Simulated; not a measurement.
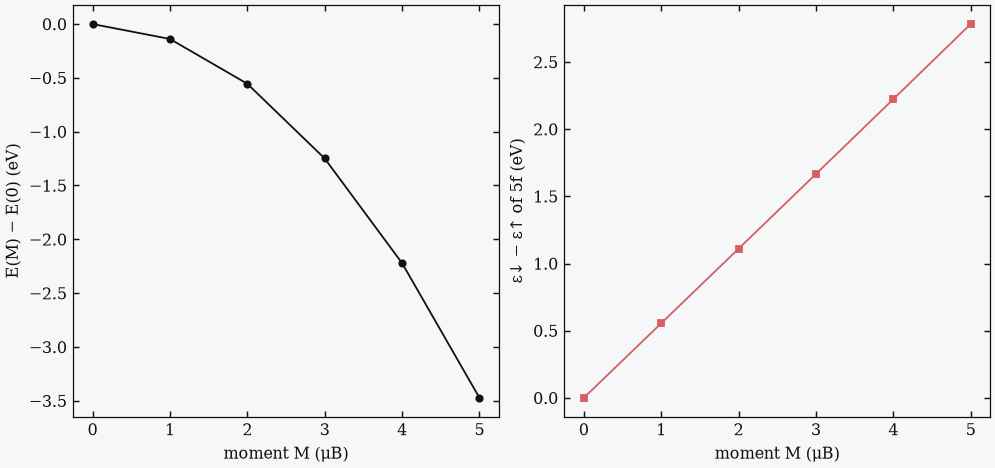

For Cf³⁺ in [Rn] 5f9, the spin moment of the 5f shell is fixed at a series of values. Method: scalar-relativistic Kohn-Sham, LDA (Slater exchange, Perdew-Wang correlation), spin-polarised, spherical densities, point nucleus; computed with the in-house radial solver. The plot shows the energy and the exchange splitting.

Q: What is the spin-polarisation energy, and which exchange integral follows?

A: The energy falls with the moment, to −3.47 eV at M = 5 μB, the largest moment run, in line with Hund's first rule (at fractional spins the functional's fractional-spin error adds to the fall). A fit E = −I M²/4 gives an exchange integral I of about 0.56 eV, and the exchange splitting grows nearly in proportion to M, to 2.78 eV (0.56 eV per μB).

Time and hardware: 6 timed runs behind this took 0.37 to 0.4 s of wall time each (median 0.39 s), on one thread (processor not recorded).
